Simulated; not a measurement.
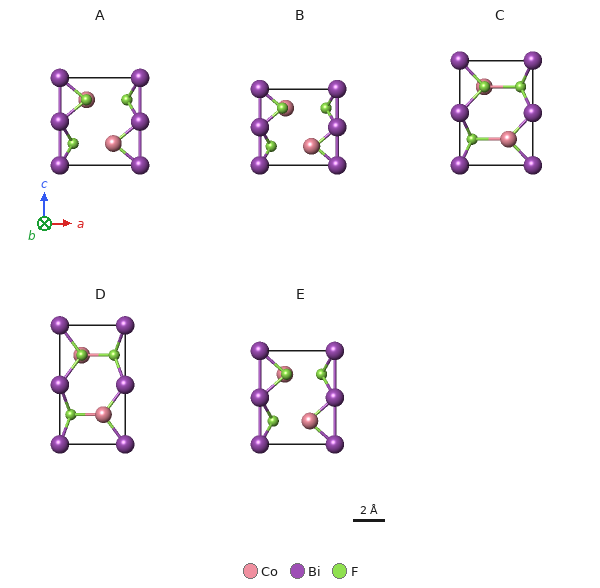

5 geometries from one relaxation of a crystal of CoBiF3 (built on the hexagonal perovskite (2H)_194 type) (coarse preliminary run), in shuffled order. The picture is a ball-and-stick view of the cell of the calculation, seen along the b axis.

Case: hexagonal perovskite (2H) type (P6_3/mmc, No. 194).

The calculation used an electronic-structure code, DFT PBE, scalar-relativistic, plane waves, PAW. (plane-wave cutoff 420 eV; k-point mesh 3 × 3 × 4; occupations gaussian; smearing width 0.1 eV; collinear spin; cell and atoms relaxed; force threshold 0.04 eV/Å; at most 70 steps)

> Order the frames from highest to lowest energy.

B, A, E, C, D. They are steps 0, 3, 9, 12, 23, at +2168 meV per atom, +392 meV per atom, +194 meV per atom, +70.0 meV per atom relative to the last. The largest moves relative to the cell, 0.19 Å, are those of F atoms. Bi and Co stay in place. The volume changes by +11.0 %, with a = b 5.843 → 4.932 Å (−15.6 %), c 4.992 → 7.781 Å (+55.9 %). Near-neighbour distances that change, for instance: Bi–Bi 2.496 → 3.891 Å, Bi–F 1.934 → 2.418 Å, Co–F 2.929 → 2.466 Å. Bonds break: Bi–Bi (2.50 → 3.89 Å). Among the angles between lasting bonds that change: Bi–F–Bi 80.4° → 107.1°, F–Bi–F 97.2° → 118.1°, F–Bi–F 82.8° → 61.9°. The space group stays P6_3/mmc (No. 194). Over 18 accepted moves (23 points after the start) the energy falls by 2168 meV per atom. Largest force component: 12 eV/Å at the start, 0.0082 eV/Å at the end. The pressure goes from 88.39 to 0.08 GPa. The line search rejected the trial step at point 19 of the run. The SCF was repeated 4 times at an unchanged geometry on a basis and grid sized afresh for the cell, which shifted the energy by 103 meV per atom at most. The run took 7.5 min on 1 thread of Intel(R) Xeon(R) Processor @ 2.70GHz, with other jobs on the host, peak memory 0.61 GiB.
